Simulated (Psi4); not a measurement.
# SiN2H4F (SMILES N[Si](N)F), step by step, part 2 of 2

Psi4 1.11.

**6. The singlet anion: a geometry optimisation at PBE0/def2-SVPD (density fitting) (run 5)**

Contents of fh4n2si.xyz:

```xyz
8
FH4N2Si
N     -0.816456     1.045554    -0.356521
Si     0.525978    -0.015440    -0.575295
N      0.783920    -0.804338     0.925767
F      0.032581    -0.982361    -1.821413
H     -1.342022     1.365776    -1.159756
H     -0.790359     1.742577     0.376308
H      1.653499    -1.266658     1.148043
H      0.010494    -1.122721     1.498098
```

Contents of fh4n2si.py:

```python
import psi4

psi4.set_memory('1600 MB')
psi4.set_num_threads(1)
psi4.set_output_file('fh4n2si.out', False)

with open('fh4n2si.xyz') as f:
    atoms = ''.join(f.readlines()[2:])
mol = psi4.geometry('-1 1\n' + atoms + 'symmetry c1')

options = {'basis': 'def2-SVPD', 'geom_maxiter': 50}
psi4.set_options(options)

result, w = psi4.optimize('pbe0', return_wfn=True)
print(f'pbe0 energy: {result:.10f} Eh')
print(mol.to_string(dtype='xyz', units='Angstrom'))
```

Command:

```bash
$ python fh4n2si.py
```

fh4n2si.out:

```text
[...]
  Running in c1 symmetry.
[...]
  Nuclear repulsion =  172.832583420979319
[...]
  Multiplicity = 1
[...]
  Nalpha       = 21
  Nbeta        = 21
[...]
    Number of basis functions: 119
[...]
   @DF-RKS iter   1:  -500.22801900231570   -9.72917e-02   8.91808e-03 ADIIS/DIIS
[...]
   @DF-RKS iter   8:  -500.78583123667687   -2.84217e-13   3.26280e-09 DIIS
[...]
    Orbital Energies [Eh]
    ---------------------
    Doubly Occupied:
       1A    -66.055250     2A    -24.523655     3A    -14.177517
       4A    -14.175095     5A     -5.131257     6A     -3.470942
       7A     -3.469202     8A     -3.465456     9A     -0.932639
      10A     -0.669187    11A     -0.645601    12A     -0.329251
      13A     -0.306752    14A     -0.292629    15A     -0.236029
      16A     -0.216677    17A     -0.203306    18A     -0.168878
      19A     -0.105751    20A     -0.088741    21A      0.004967
[...]
  @DF-RKS Final Energy:  -500.78583123667687
   => Energetics <=
    Nuclear Repulsion Energy =            168.5768983162805910
    One-Electron Energy =               -1036.3541984972493992
    Two-Electron Energy =                 402.2383013340642606
    DFT Exchange-Correlation Energy =     -35.2468323897723081
    Empirical Dispersion Energy =           0.0000000000000000
    VV10 Nonlocal Energy =                  0.0000000000000000
    Total Energy =                       -500.7858312366768700
[...]
 Multipole Moments:
 ------------------------------------------------------------------------------------
     Multipole            Electronic (a.u.)      Nuclear  (a.u.)        Total (a.u.)
 ------------------------------------------------------------------------------------
 L = 1.  Multiply by 2.5417464519 to convert [e a0] to [Debye]
 Dipole X            :          0.4425545           -0.9642399           -0.5216855
 Dipole Y            :         -2.4452103            2.3703454           -0.0748649
 Dipole Z            :         -4.0436503            4.6071698            0.5635194
 Magnitude           :                                                    0.7715663
[...]
  -Total Gradient:
     Atom            X                  Y                   Z
    ------   -----------------  -----------------  -----------------
       1       -0.000101338464     0.000138249171    -0.000007081402
       2        0.000042188388    -0.000046598664     0.000215963243
       3        0.000093565446     0.000156548783    -0.000248695128
       4       -0.000104282668    -0.000152587939    -0.000081885737
       5       -0.000004732023    -0.000072770535    -0.000004407409
       6        0.000053311113    -0.000037730425     0.000001675541
       7       -0.000034794346    -0.000040601075     0.000056893097
       8       -0.000021184942    -0.000021718507     0.000048823713
[...]
    Final optimized geometry and variables:
    Molecular point group: c1
    Full point group: C1
    Geometry (in Angstrom), charge = -1, multiplicity = 1:
    N           -1.103819415335     1.134862825047     0.177776136747
    SI           0.478212868655     0.276903574245    -0.193292337696
    N            0.575764770428    -0.437947403804     1.463443437199
    F           -0.246599029231    -1.001860669738    -1.126142032735
    H           -1.434736355058     1.710420558129    -0.591513235204
    H           -0.978870207462     1.756134618739     0.974987251756
    H            1.388446878142    -1.015547322566     1.645898907378
    H           -0.264300494566    -0.934987021931     1.761470341673
[...]
```

The script printed:

```text
Optimizer: Optimization complete!
pbe0 energy: -500.7858312367 Eh
8
-1 1 FH4N2Si
N                    -1.103819415335     1.134862825047     0.177776136747
Si                    0.478212868655     0.276903574245    -0.193292337696
N                     0.575764770428    -0.437947403804     1.463443437199
F                    -0.246599029231    -1.001860669738    -1.126142032735
H                    -1.434736355058     1.710420558129    -0.591513235204
H                    -0.978870207462     1.756134618739     0.974987251756
H                     1.388446878142    -1.015547322566     1.645898907378
H                    -0.264300494566    -0.934987021931     1.761470341673
```

Run time: 1.9 min. Hardware: 1 thread of Intel Xeon Platinum 8488C (Sapphire Rapids), shared host; peak memory 0.85 GiB.

The path in brief:

```
step  energy from the first frame kept (eV)  largest force (eV/Å)
   0                                 0.0000                4.8246
   1                                -0.5930                1.8056
   2                                -0.7020                0.3801
   3                                -0.7343                0.2274
   4                                -0.7477                0.1948
   5                                -0.7513                0.1051
   6                                -0.7524                0.1046
   7                                -0.7532                0.0386
   8                                -0.7545                0.0420
   9                                -0.7554                0.0666
  10                                -0.7567                0.0792
  11                                -0.7573                0.0412
  12                                -0.7575                0.0239
  13                                -0.7576                0.0159
```

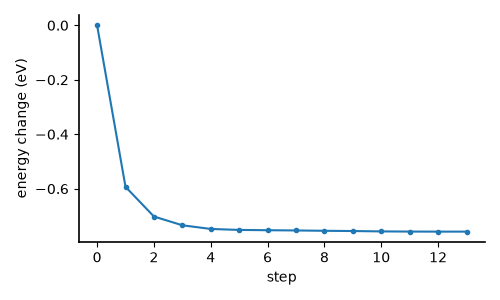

Energy along the run.

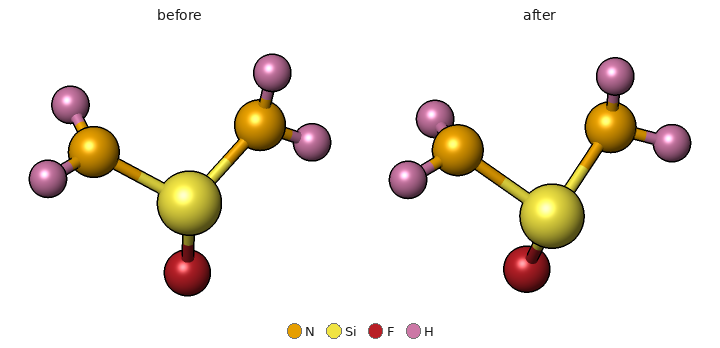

Before and after, at one scale.

After the run. Bond lengths: N1–Si2 1.838 Å, Si2–N3 1.807 Å, Si2–F4 1.741 Å, N1–H5 1.016 Å, N1–H6 1.018 Å, N3–H7 1.014 Å, N3–H8 1.021 Å. Angles: N1–Si2–N3 92.6°, N1–Si2–F4 95.3°, N3–Si2–F4 102.9°, Si2–N1–H5 113.1°, Si2–N1–H6 109.7°, Si2–N3–H7 115.7°, Si2–N3–H8 114.6°, H5–N1–H6 106.7°, H7–N3–H8 109.3°.

**7. Outcome**

This closing draws on all 2 parts.

```
                                                                   quantity          value
                            run 1, UPBE0/def2-SVPD: total energy at the end  -500.74809 Eh
                                      run 1, UPBE0/def2-SVPD: dipole moment         2.31 D
                 run 1, UPBE0/def2-SVPD: HOMO energy (highest over α and β)       -5.84 eV
                  run 1, UPBE0/def2-SVPD: LUMO energy (lowest over α and β)       -1.94 eV
                                               run 1, UPBE0/def2-SVPD: ⟨S²⟩          0.752
                                        singlet cation, run 2: total energy  -500.44813 Eh
                                         singlet cation, run 2: HOMO energy      -14.05 eV
                                         singlet cation, run 2: LUMO energy      -10.26 eV
                                       singlet cation, run 2: HOMO–LUMO gap        3.78 eV
                             singlet cation, run 3: total energy at the end  -500.51043 Eh
                                         singlet cation, run 3: HOMO energy      -14.40 eV
                                         singlet cation, run 3: LUMO energy       -6.34 eV
                                       singlet cation, run 3: HOMO–LUMO gap        8.06 eV
                                         singlet anion, run 4: total energy  -500.75799 Eh
                                          singlet anion, run 4: HOMO energy        1.35 eV
                                          singlet anion, run 4: LUMO energy        4.82 eV
singlet anion, run 4: HOMO–LUMO gap (to an unbound level, set by the basis)        3.48 eV
                              singlet anion, run 5: total energy at the end  -500.78583 Eh
                                          singlet anion, run 5: HOMO energy        0.14 eV
                                          singlet anion, run 5: LUMO energy        5.05 eV
singlet anion, run 5: HOMO–LUMO gap (to an unbound level, set by the basis)        4.91 eV
     adiabatic electron affinity (to the singlet anion, no zero-point term)       1.027 eV
    adiabatic ionisation energy (to the singlet cation, no zero-point term)       6.467 eV
```

**Reading.** The adiabatic electron affinity (to the singlet anion, no zero-point term) is 1.03 eV (24 kcal/mol). The adiabatic ionisation energy (to the singlet cation, no zero-point term) is 6.47 eV (149 kcal/mol). The optimisation (run 1, UPBE0/def2-SVPD) took 6 steps and changed the energy by -0.035 eV. The optimisation (singlet cation, run 3) took 12 steps and changed the energy by -1.695 eV. The HOMO (singlet anion, run 4) lies at positive energy, 1.35 eV; only total energies tell whether the electron is bound. The optimisation (singlet anion, run 5) took 14 steps and changed the energy by -0.758 eV.
